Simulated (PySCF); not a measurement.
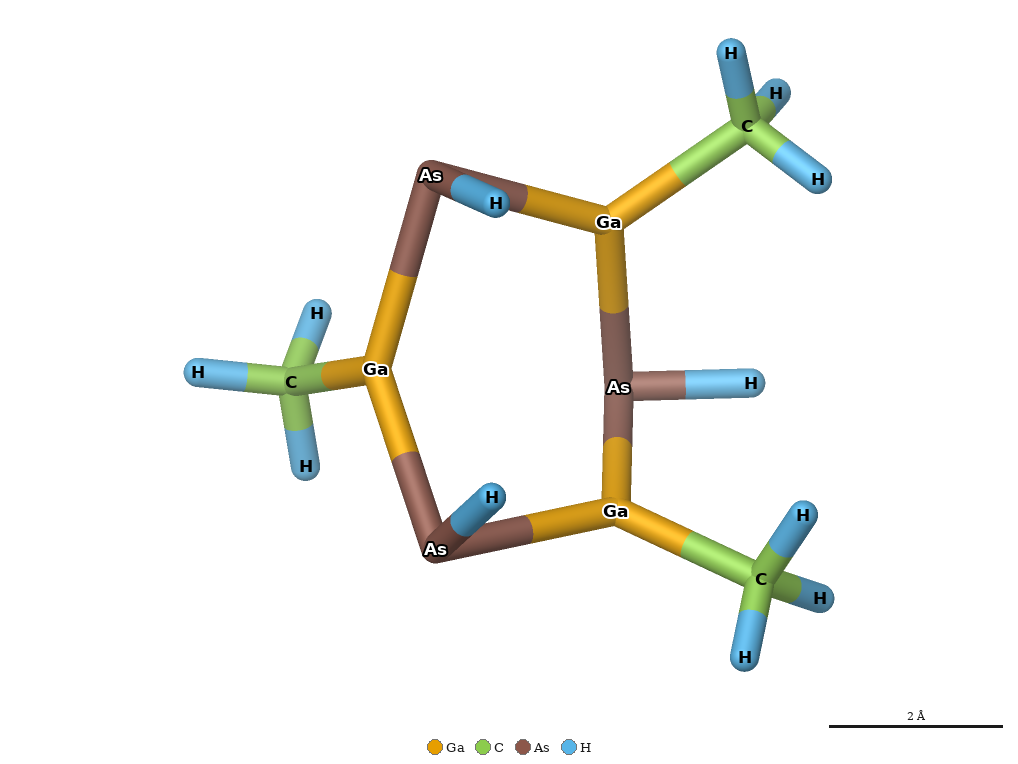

Rendered structure (stick style). Every bond is drawn as one stick, whatever its order.

Computed geometry: PBE0-D3(BJ)/def2-SVP optimisation. No frequency run is at hand to confirm it as a minimum.

### Give the formula.

C₃H₁₂As₃Ga₃, 21 atoms: 3 carbon, 12 hydrogen, 3 arsenic and 3 gallium.

### How many bonds of each kind are drawn?

9 C–H, 6 As–Ga, 3 C–Ga, 3 As–H. Sticks follow a distance rule.

The PBE0-D3(BJ)/def2-SVP geometry optimisation behind this (21 atoms in its input) took 4.5 min of wall time on 2 threads of AMD EPYC 9R45, with a peak memory of 4 GiB. The host was shared, so the time is rough.
